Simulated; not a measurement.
# Be2ZnO3: the cost of one run

Method: DFT PBE, scalar-relativistic, plane waves, PAW.

1 further run of the same task is left out (set aside as unsound or not needed).

### Step 1. Starting point

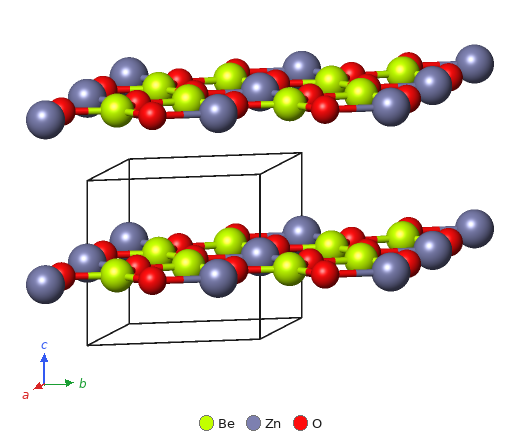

The starting structure, seen slightly off an axis (beryllium green, zinc blue, oxygen red). 2×2×2 cells are drawn. Atoms on the faces are drawn again on the opposite ones.

Coordinates:

```
CELL_PARAMETERS angstrom
4.96277 0.00000 0.00000
-2.48138 4.29788 0.00000
0.00000 0.00000 4.57395
ATOMIC_POSITIONS crystal
Be 0.33333 0.66667 0.50000
Be 0.66667 0.33333 0.50000
Zn 0.00000 0.00000 0.50000
O 0.61878 0.00000 0.50000
O 0.00000 0.61878 0.50000
O 0.38122 0.38122 0.50000
```

It is the end of an earlier relaxation with the same method, from a generated guess; it needn't be the stable form of this composition. At a tolerance of 0.02 Å it has space group P-62m (No. 189); it has 16.26 Å³/atom, an uncorrected energy of -2.14 eV/atom over the elements.

### Step 2. Bands, states and charges

The input, input.yaml:

```yaml
crystal:
  lattice:
    - [4.9627652271, 0.0, 0.0]
    - [-2.4813826135, 4.2978807597, 0.0]
    - [0.0, 0.0, 4.573953102]
  atoms:
    - { symbol: Be, position: [0.3333333333, 0.6666666667, 0.5] }
    - { symbol: Be, position: [0.6666666667, 0.3333333333, 0.5] }
    - { symbol: Zn, position: [0.0, 0.0, 0.5] }
    - { symbol: O, position: [0.6187846411, 0.0, 0.5] }
    - { symbol: O, position: [0.0, 0.6187846411, 0.5] }
    - { symbol: O, position: [0.3812153589, 0.3812153589, 0.5] }
basis:
  ecutwfc: 420
kpoints:
  mp_grid: { grid: [6, 6, 6] }
  band_path:
    path:
      - [[0.0, 0.0, 0.0], [0.5, 0.0, 0.0], [0.33333333, 0.33333333, 0.0], [0.0, 0.0, 0.0], [0.0, 0.0, 0.5], [0.5, 0.0, 0.5], [0.33333333, 0.33333333, 0.5], [0.0, 0.0, 0.5]]
      - [[0.5, 0.0, 0.5], [0.5, 0.0, 0.0]]
      - [[0.33333333, 0.33333333, 0.5], [0.33333333, 0.33333333, 0.0]]
    npoints: 14
hamiltonian:
  xc: pbe
scf:
  occupations: { method: gaussian, width: 0.02 }
  n_extra_bands: 15
output:
  forces: true
  stress: true
  eigenvalues: true
  populations: true
  dos: { projected: true, de: 0.02, nscf_kmesh: { grid: [9, 9, 9] } }
  bader: true
  write_density: true
  write_potential: true
  elf: true
  volumetric_format: npy
```

Run with:

```
dft run input.yaml --threads 1 --pin off --max-ram 2560MiB --backend cpu --events-out ev --progress --plain --runs-dir out
```

What time and memory should one allow on 1 thread of AMD EPYC 9R45 (Zen 5), shared host?

About 40 s, with a peak of 0.55 GiB.
